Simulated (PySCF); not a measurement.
System: C3H5BrOSi.

```yaml
atoms:
  - { symbol: O, position_ang: [2.3295, 0.1819, -0.0654] }
  - { symbol: Si, position_ang: [0.8549, -0.0389, -0.6925] }
  - { symbol: C, position_ang: [-0.4525, -1.1213, 0.2336] }
  - { symbol: C, position_ang: [-1.3048, 0.1092, 0.4193] }
  - { symbol: C, position_ang: [-0.5846, 1.0819, -0.1401] }
  - { symbol: Br, position_ang: [-1.0838, 2.9228, -0.2670] }
  - { symbol: H, position_ang: [2.4864, 0.4195, 0.8460] }
  - { symbol: H, position_ang: [1.1355, -0.2381, -2.0979] }
  - { symbol: H, position_ang: [-0.1504, -1.5684, 1.1808] }
  - { symbol: H, position_ang: [-0.9570, -1.8937, -0.3436] }
  - { symbol: H, position_ang: [-2.2678, 0.1478, 0.9007] }
```

Geometry: GFN2-xTB.

Computed with PySCF 2.14.0, CAM-B3LYP/def2-SVPD, SCF density, gas phase.

**What will maps of the electron density and electron localisation function show?**

C–C (1.33 Å): ρ at the midpoint is about 2.3 e/Å³; the ELF peaks at about 0.90 between the atoms; a short, multiple covalent bond.
C–Si (1.91 Å): ρ is about 0.87 e/Å³ halfway; the ELF peaks at about 0.95 between the atoms (a shared electron pair).
C–Br (1.91 Å): ρ is about 1.1 e/Å³ halfway; the ELF peaks at about 0.90 between the atoms: localised, covalent bonding.
C–C (1.51 Å): the density is about 1.7 e/Å³ at the midpoint; the ELF peaks at about 0.95 between the atoms: a shared electron pair.

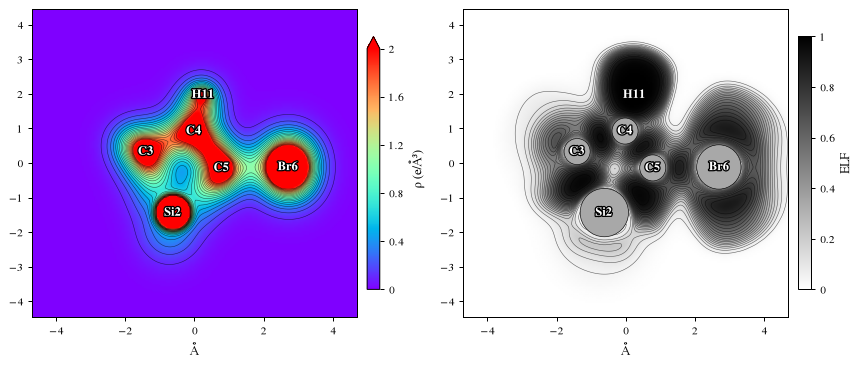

Computed electron density and electron localisation function on the plane of atoms C5, C4 and H11, in this order. Grey discs cover the atomic cores in the ELF map. 

The TDDFT CAM-B3LYP/def2-SVPD run behind this (11 atoms in its input) took 68 s of wall time on one thread of Arm Neoverse N1, with a peak memory of 0.8 GiB. The host was shared with other jobs.
